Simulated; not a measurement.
# Li(100) + 1 ML F (hollow) / vacuum / Li(100): current against voltage, part 2 of 2

Does a monolayer on one electrode make the current depend on the sign of the bias? Case: Li(100) + 1 ML F (hollow) / vacuum / Li(100).

unnamed code; plane-wave DFT, PBE, PAW files; relaxation of a short slab with its outermost layers held (the session's first sound run).

So far. Step 2 (Relaxation of a short slab): The largest force component on a free atom ends at 0.0051 eV/Å, under the tolerance of 0.03, after 5 steps.

### 3. The bias sweep

This step: plane-wave DFT, PBE, PAW files; density and current solved under bias between two reservoirs (Landauer), middle relaxed in a short slab, bulk layers laid on.

System of this step: Li(100) + 1 ML F (hollow) / vacuum / Li(100). The cell holds 28 atoms: 27 Li and 1 F. Cell: a = 3.510 Å, b = 3.510 Å, c = 62.558 Å, α = 90.0°, β = 90.0°, γ = 90.0°. It derives from Li. Regions: left lead, 15 atoms (14 Li and 1 F); right lead, 13 atoms (13 Li). Vacuum lies along c.

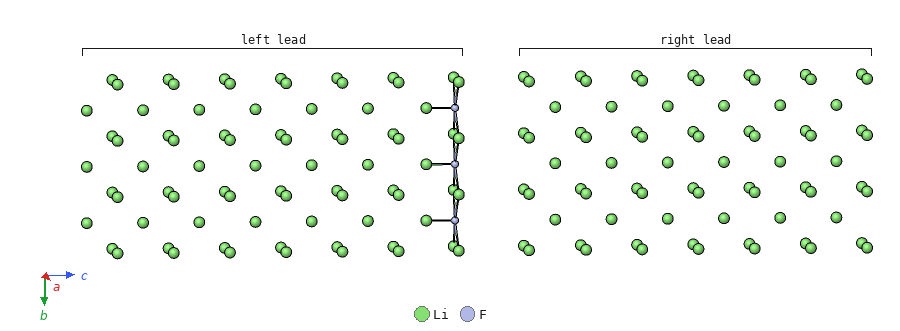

The cell of this step (lithium green, fluorine light blue). 1×3×1 cells are drawn. Some periodic images of atoms are drawn too.

input.yaml

```yaml
crystal:
  lattice:
    - [3.51, 0.0, 0.0]
    - [0.0, 3.51, 0.0]
    - [0.0, 0.0, 62.5581092385]
  atoms:
    - { symbol: Li, position: [0.5, 0.5, 0.111895965] }
    - { symbol: Li, position: [0.0, 0.0, 0.1399498819] }
    - { symbol: Li, position: [0.5, 0.5, 0.1680037988] }
    - { symbol: Li, position: [0.0, 0.0, 0.1960577158] }
    - { symbol: Li, position: [0.5, 0.5, 0.2241116327] }
    - { symbol: Li, position: [0.0, 0.0, 0.2521655496] }
    - { symbol: Li, position: [0.5, 0.5, 0.2802194666] }
    - { symbol: Li, position: [0.0, 0.0, 0.3082733835] }
    - { symbol: Li, position: [0.5, 0.5, 0.3363273004] }
    - { symbol: Li, position: [0.0, 0.0, 0.3643812174] }
    - { symbol: Li, position: [0.5, 0.5, 0.3924351343] }
    - { symbol: Li, position: [0.0, 0.0, 0.4204890512] }
    - { symbol: Li, position: [0.5, 0.5, 0.4507019948] }
    - { symbol: Li, position: [0.0, 0.0, 0.4805999619] }
    - { symbol: F, position: [0.5, 0.5, 0.4793456192] }
    - { symbol: Li, position: [0.0, 0.0, 0.5506849168] }
    - { symbol: Li, position: [0.5, 0.5, 0.5795109488] }
    - { symbol: Li, position: [0.0, 0.0, 0.6075648657] }
    - { symbol: Li, position: [0.5, 0.5, 0.6356187826] }
    - { symbol: Li, position: [0.0, 0.0, 0.6636726996] }
    - { symbol: Li, position: [0.5, 0.5, 0.6917266165] }
    - { symbol: Li, position: [0.0, 0.0, 0.7197805334] }
    - { symbol: Li, position: [0.5, 0.5, 0.7478344504] }
    - { symbol: Li, position: [0.0, 0.0, 0.7758883673] }
    - { symbol: Li, position: [0.5, 0.5, 0.8039422842] }
    - { symbol: Li, position: [0.0, 0.0, 0.8319962012] }
    - { symbol: Li, position: [0.5, 0.5, 0.8600501181] }
    - { symbol: Li, position: [0.0, 0.0, 0.888104035] }
kpoints:
  mp_grid: { grid: [6, 6, 1] }
hamiltonian:
  xc: pbe
scf:
  occupations: { method: fermi_dirac, width: 0.1 }
  max_iter: 80
output:
  current_voltage:
    leads: [[4, 6], [22, 24]]
    bias: [0.5, -0.5, 1.0, -1.0]
    kmesh: [12, 12]
    de: 0.036
    electrode_ends: [14, 15]
  write_potential: true
  write_density: true
  volumetric_format: npy
  elf: true
```

Started as:

```bash
dft run input.yaml --threads 8 --pin off --max-ram 14336MiB --backend cpu --events-out ev --progress --plain --runs-dir out
```

Numbers of over 12 decimals in the logs are rounded to 6 here.

Output:

```text
[...]
Crystal: 28 atoms, lattice volume = 770.722 Å³
Basis set: ecut = 420 eV, 15029 PW (Γ)
Bands: 72, of which v1, the nominal top of the filled ones, is band 44 counted from 1 (43 counted from 0)
Symmetry: 8 space group operations
[...]
k-points: 10 of 36
[...]
SCF iter   1: F=—  HF=-6336.218010 eV  |F-HF|=—  |Δ(HF+E_count)|=         —  Δρ=1.95e-3  dr2=7.78e0  ethr=1.77e-3  ⟨swp⟩=12.1  Hψ=4762  notcnv=0  defer=51
[...]
SCF iter   7: F=-6336.158612 eV  HF=-6336.158612 eV  |F-HF|=1.92e-8  |Δ(HF+E_count)|=   2.56e-7  Δρ=2.12e-6  dr2=7.39e-8  ethr=1.14e-10  ⟨swp⟩=19.4  Hψ=3832  notcnv=0
SCF 1 converged in 7 iterations: F = -6336.158612 eV  dr2 = 7.39e-8
[...]
bias +0 V, iteration  1: dr2 1.46e-3 eV, mean Fermi level 0.0567 eV
bias +0 V, iteration  2: dr2 9.94e-5 eV, mean Fermi level 0.0592 eV
bias +0 V, iteration  3: dr2 4.56e-6 eV, mean Fermi level 0.0596 eV
bias +0 V, iteration  4: dr2 1.21e-6 eV, mean Fermi level 0.0598 eV
bias +0 V, iteration  5: dr2 7.79e-8 eV, mean Fermi level 0.0599 eV
bias +0.5 V, iteration  1: dr2 1.38e2 eV, mean Fermi level 0.0623 eV
bias +0.5 V, iteration  2: dr2 8.88e-2 eV, mean Fermi level 0.0594 eV
bias +0.5 V, iteration  3: dr2 7.86e-3 eV, mean Fermi level 0.0640 eV
bias +0.5 V, iteration  4: dr2 2.48e-4 eV, mean Fermi level 0.0640 eV
bias +0.5 V, iteration  5: dr2 5.69e-5 eV, mean Fermi level 0.0641 eV
bias +0.5 V, iteration  6: dr2 6.32e-6 eV, mean Fermi level 0.0643 eV
bias +0.5 V, iteration  7: dr2 7.76e-7 eV, mean Fermi level 0.0643 eV
bias +0.5 V, iteration  8: dr2 3.36e-8 eV, mean Fermi level 0.0644 eV
bias -0.5 V, iteration  1: dr2 3.54e-4 eV, mean Fermi level 0.0545 eV
bias -0.5 V, iteration  2: dr2 3.42e-5 eV, mean Fermi level 0.0551 eV
bias -0.5 V, iteration  3: dr2 4.41e-6 eV, mean Fermi level 0.0549 eV
bias -0.5 V, iteration  4: dr2 7.10e-7 eV, mean Fermi level 0.0549 eV
bias -0.5 V, iteration  5: dr2 9.37e-8 eV, mean Fermi level 0.0549 eV
bias +1 V, iteration  1: dr2 2.78e-3 eV, mean Fermi level 0.0696 eV
bias +1 V, iteration  2: dr2 8.50e-4 eV, mean Fermi level 0.0677 eV
bias +1 V, iteration  3: dr2 1.72e-5 eV, mean Fermi level 0.0679 eV
bias +1 V, iteration  4: dr2 6.91e-6 eV, mean Fermi level 0.0678 eV
bias +1 V, iteration  5: dr2 2.39e-6 eV, mean Fermi level 0.0678 eV
bias +1 V, iteration  6: dr2 2.63e-7 eV, mean Fermi level 0.0678 eV
bias +1 V, iteration  7: dr2 2.61e-8 eV, mean Fermi level 0.0677 eV
bias -1 V, iteration  1: dr2 4.94e-3 eV, mean Fermi level 0.0498 eV
bias -1 V, iteration  2: dr2 5.96e-4 eV, mean Fermi level 0.0495 eV
bias -1 V, iteration  3: dr2 2.90e-5 eV, mean Fermi level 0.0491 eV
bias -1 V, iteration  4: dr2 1.04e-5 eV, mean Fermi level 0.0490 eV
bias -1 V, iteration  5: dr2 1.24e-6 eV, mean Fermi level 0.0489 eV
bias -1 V, iteration  6: dr2 3.81e-8 eV, mean Fermi level 0.0488 eV
transmission: 105 of 980 steps passed
transmission: 201 of 980 steps passed
[...]
transmission: 980 of 980 steps passed
[...]
SCF converged after 7 iterations
Free energy (F): -6336.158612 eV
[...]
Internal energy: -6335.724759 eV  (E = F + TS)
E sigma→0 (E₀):  -6335.941686 eV
Entropy (-TS):   -0.433853 eV (-15.495 meV/atom)
Fermi energy:    0.057714 eV
[...]
--- Band table (eV; the first three rows and the last of 10) ---
  k-point 0: bands = [... 40 lower, -2.2266, -1.7533, -1.7160, -1.1875, -1.1145, -0.5976, -0.4472, 0.0010, ... 24 higher]
  k-point 1: bands = [... 40 lower, -1.9704, -1.4958, -1.4638, -0.9305, -0.8678, -0.3408, -0.2080, 0.2523, ... 24 higher]
  k-point 2: bands = [... 40 lower, -1.2183, -0.7584, -0.7411, -0.2289, -0.1988, 0.2956, 0.3571, 0.7457, ... 24 higher]
  k-point 9: bands = [... 40 lower, 0.8786, 0.9023, 0.9023, 1.2971, 1.2971, 1.3325, 1.3325, 1.8228, ... 24 higher]
--- Current–voltage curve ---
  leads      : [4, 6] from 7.00 to 26.30 and [22, 24] from 36.25 to 55.56 Å, reservoirs outside 19.28 and 43.27
  electrodes : end at 29.99 and 34.45 Å
  density    : 123 bands, filled at a thermal energy of 1.000e-1 eV; current at 300 K
  bias (V)   current (A)   every other point   every other energy   edges, levels   drop (V)   electrons moved   misfit (meV)   iterations
        +0      0.0000e0            0.0000e0             0.0000e0        0.0000e0     +0.000            0.00e0           26.8   5
      +0.5     2.3207e-6           2.3233e-6            2.3210e-6      9.3187e-11     +0.486           9.14e-3           28.0   8
      -0.5    -2.3463e-6          -2.3539e-6           -2.3463e-6      3.9657e-11     -0.486          -8.54e-3           25.5   5
        +1     4.4133e-6           4.4305e-6            4.4130e-6      1.1679e-10     +0.972           1.87e-2           28.9   7
        -1    -4.5914e-6          -4.5996e-6           -4.5921e-6      9.0589e-11     -0.973          -1.62e-2           24.6   6
  At 0 V the conductance is 4.7206e-6 S, 3.8317e13 S/m².
```

The job ended after 5.4 min (8 threads of Arm Neoverse V2, shared host; peak memory 3.7 GiB; 34 min of CPU time).

Reading the cycles: dr2 is the Hartree energy of the density residual (eV), the measure of convergence; HF is the Harris–Foulkes estimate of the energy, which meets the free energy F at convergence.

Numbers from this step:

| Quantity | Value |
| --- | --- |
| free energy | -6336.1586 eV |
| energy at zero smearing | -6335.9417 eV |
| Fermi energy | 0.05771 eV |
| conductance at 0 V | 3.83e13 S/m² |
| conductance at 0 V per cell | 0.06093 G₀ |
| current at 0.5 V | 2.32e-6 A |
| voltage drop at 0.5 V | 0.4860 V |
| current at -0.5 V | -2.35e-6 A |
| voltage drop at -0.5 V | -0.4862 V |
| current at 1 V | 4.41e-6 A |
| voltage drop at 1 V | 0.9717 V |
| current at -1 V | -4.59e-6 A |
| voltage drop at -1 V | -0.9729 V |
| cell area | 12.32 Å² |
| I/V at the lowest positive bias, per cell | 0.05990 G₀ |

Cell area 12.320 Å². The current through one cell, I by bias:

```
bias (V)  current through one cell, I (μA)
  -1.000                             -4.59
  -0.500                             -2.35
   0.000                                 0
   0.500                              2.32
   1.000                              4.41
```

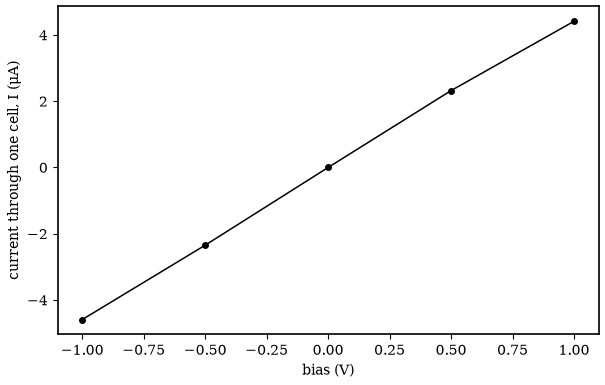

Current through one cell, I, plotted against bias.

Curves for up to five of the biases; the window between the two Fermi levels is ±V/2. Table of transmission per spin, zone mean by energy, zero at the mean Fermi level; read off at these points:

```
energy (eV)     0 V   0.5 V  -0.5 V     1 V    -1 V
       -0.6       -       -       -  0.0266  0.0177
       -0.4       -  0.0351  0.0308  0.0357  0.0272
       -0.2  0.0460  0.0467  0.0438  0.0461  0.0400
        0.0  0.0607  0.0598  0.0602  0.0576  0.0561
        0.2  0.0770  0.0739  0.0782  0.0666  0.0754
        0.4       -  0.0867  0.0966  0.0807  0.0981
        0.6       -       -       -  0.0906   0.119
```

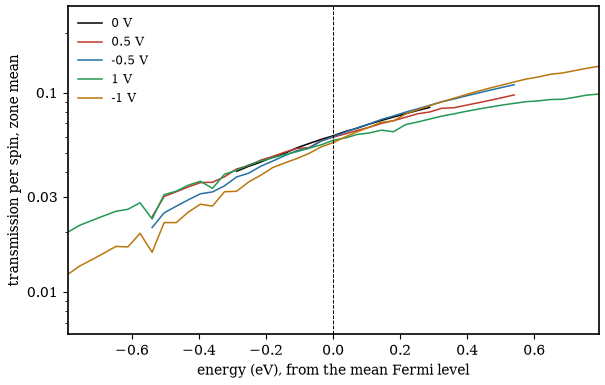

Transmission per spin, zone mean against energy.

The open channels of the leads at 0 V, zone mean by energy, zero at the Fermi level:

```
energy (eV)  channels left  channels right
     -0.288           1.03            1.03
     -0.252           1.03            1.03
     -0.216           1.03            1.09
     -0.180           1.12            1.12
     -0.144           1.12            1.12
     -0.108           1.17            1.17
     -0.072           1.17            1.17
     -0.036           1.17            1.17
      0.000           1.20            1.20
      0.036           1.23            1.23
      0.072           1.17            1.17
      0.108           1.23            1.23
      0.144           1.28            1.28
      0.180           1.28            1.28
      0.216           1.23            1.23
      0.252           1.34            1.34
      0.288           1.34            1.34
```

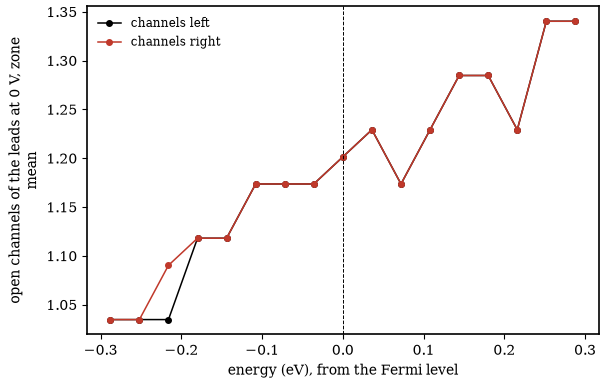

Open channels of the leads at 0 V, zone mean, plotted against energy.

Hartree potential energy less that at 0 V, planar mean against z:

```
z (Å)  0.5 V (eV)  -0.5 V (eV)  1 V (eV)  -1 V (eV)
    5       0.239       -0.243     0.479     -0.483
   10       0.255       -0.255     0.509     -0.512
   15       0.249       -0.250     0.498     -0.502
   20       0.247       -0.247     0.493     -0.496
   25       0.249       -0.250     0.497     -0.501
   30       0.115       -0.104     0.236     -0.194
   35      -0.234        0.234    -0.470      0.468
   40      -0.242        0.240    -0.485      0.479
   45      -0.237        0.240    -0.474      0.479
   50      -0.244        0.242    -0.488      0.482
   55      -0.243        0.245    -0.490      0.488
   60      -0.124        0.121    -0.246      0.243
```

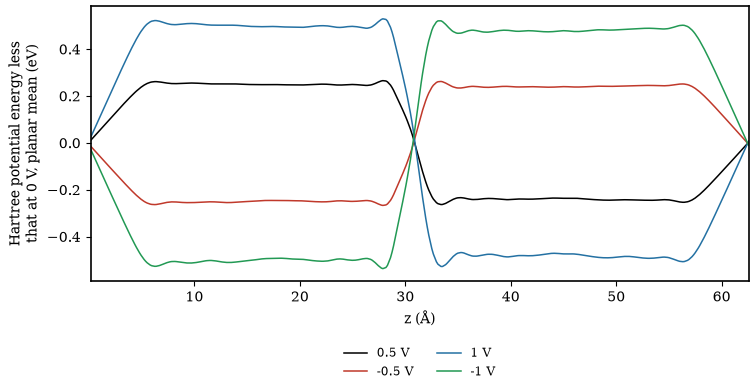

Hartree potential energy less that at 0 V, planar mean against z.

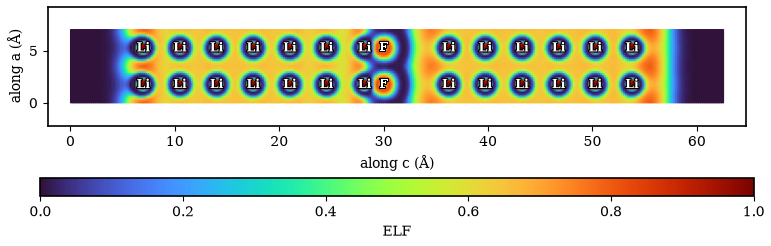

ELF in the ca plane at fractional y = 0.500, with atoms of Li and F within 0.2 Å of it. It is the smooth field of the valence electrons, not physical close to the nuclei.

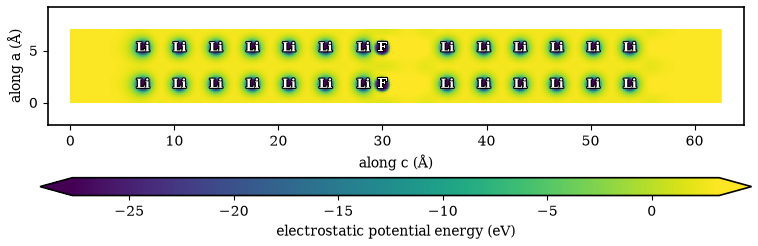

Electrostatic potential energy in the ca plane at fractional y = 0.500, with atoms of Li and F within 0.2 Å of it. With pseudopotentials it is smooth inside the atoms' cores, unlike the true potential.

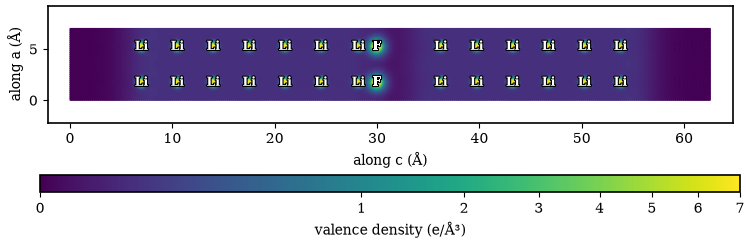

Valence density in the ca plane at fractional y = 0.500, with atoms of Li and F within 0.2 Å of it. It is the smooth field of the valence electrons, not physical close to the nuclei. The colour scale is stretched toward low values.

The biased cycles converged, and the potential of a lead differs from one period to the next by at most 29 meV, within some hundredths of an eV as wanted.

By hand: at 1 V the transmission averages 0.0571 per spin between −V/2 and V/2, so I ≈ G0 T V = 7.748×10⁻⁵ S × 0.0571 × 1 V = 4.4e-6 A, against 4.4e-6 A from the program's sum.

### 4. Differences of the sweep

This step: plane-wave DFT, PBE, PAW files; density and current solved under bias between two reservoirs (Landauer), differences of the sweep.

Table of dI/dV by differences by bias:

```
bias (V)  dI/dV by differences (G0 a cell)
  -0.750                            0.0580
  -0.250                            0.0606
   0.250                            0.0599
   0.750                            0.0540
```

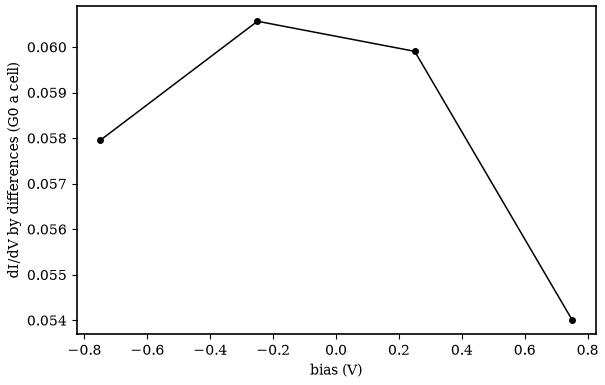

dI/dV by differences against bias.

Rectification, by row:

```
|V| (V)  I(+V) / |I(-V)|
    0.5           0.9891
      1           0.9612
```

### 5. Results

| Item | Value |
| --- | --- |
| conductance at 0 V | 3.8e13 S/m² |
| current density at -1 V | -3.73e13 A/m² |
| current density at -0.5 V | -1.90e13 A/m² |
| current density at 0.5 V | 1.88e13 A/m² |
| current density at 1 V | 3.58e13 A/m² |
| voltage drop at 1 V | 0.972 V |

**Reading.** The junction passes 3.6e13 A/m² at 1 V and has a conductance of 3.8e13 S/m² at 0 V. With 0.061 G0 per surface cell the junction lies between tunnelling and contact. 97.2 % of the bias falls between the cuts in the two leads at 1 V, the rest at the reservoirs. From 0.5 to 1 V in size, I/V changes by a factor of 0.95 on the positive branch (near linear) and 0.98 on the negative one (near linear). At ±1 V the two directions differ by 4.0 % (3.8 % on the half mesh), too little to show a rectification. On every other k-point the current differs by up to 0.39 % (at 1 V), a sign, though no proof, that the mesh serves. After relaxation the F layer stands -0.078 Å over the lower face and 4.5 Å under the upper one. A full monolayer in a 1×1 cell is an idealisation; many of these adsorbates order at lower coverage.

[Logs are printed without paths, hosts, clocks, repeated set-up lines and the standing remarks that a program may print on its own settings, such as how far it seeks lower states.]

[Hosts, paths, dates, database ids (printed as entryN), source tags and the programs' standing remarks are cut or masked in the printed files.]
